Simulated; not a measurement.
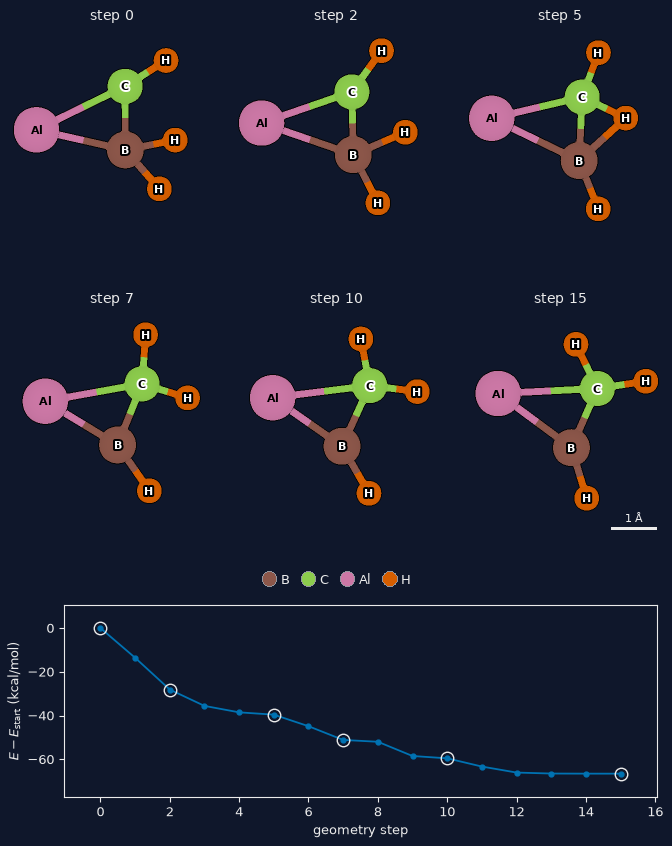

Frames of a relaxation of CH3AlB (multiplicity 2), marked on the history of the run. A ball-and-stick model, seen face on.

All numbers below come from UKS PBE-D4/def2-SVP. (force threshold 0.03 eV/Å; at most 250 steps)

Describe the path.

An H atom moves most after the best rigid fit: 1.08 Å. Largest moves by element: H 1.08 Å, C 0.71 Å, Al 0.53 Å, B 0.34 Å. Some distances before and after: B–H 1.150 → 2.252 Å, C–H 1.675 → 1.110 Å, C–H 1.092 → 1.122 Å, B–H 1.183 → 1.205 Å. New bonds form: C–H (1.67 → 1.11 Å). Bonds break: B–H (1.15 → 2.25 Å). Bond angles that change, for instance: Al–C–H 173.8° → 66.6°, B–C–H 121.7° → 130.6°. Over 15 geometry steps the energy falls by 66.6 kcal/mol. Largest force component: 2.5 eV/Å at the start, 0.0053 eV/Å at the end. From step 0 to 2: an H atom moves most (0.34 Å), energy −28.1 kcal/mol. From step 2 to 5: an H atom moves most (0.33 Å), energy −11.5 kcal/mol. From step 5 to 7: the B atom moves most (0.30 Å), energy −11.6 kcal/mol. From step 7 to 10: an H atom moves most (0.21 Å), energy −8.41 kcal/mol. From step 10 to 15: an H atom moves most (0.24 Å), energy −7.01 kcal/mol.

Time and hardware: the run behind this (6 atoms in its input) took 19 s of wall time on 2 threads of Arm Neoverse V2. Launch command: `dft run in.yaml --threads 2 --pin off --events-out ev --progress --plain --max-ram 4352MiB`. The host was shared, and the program was a development build.
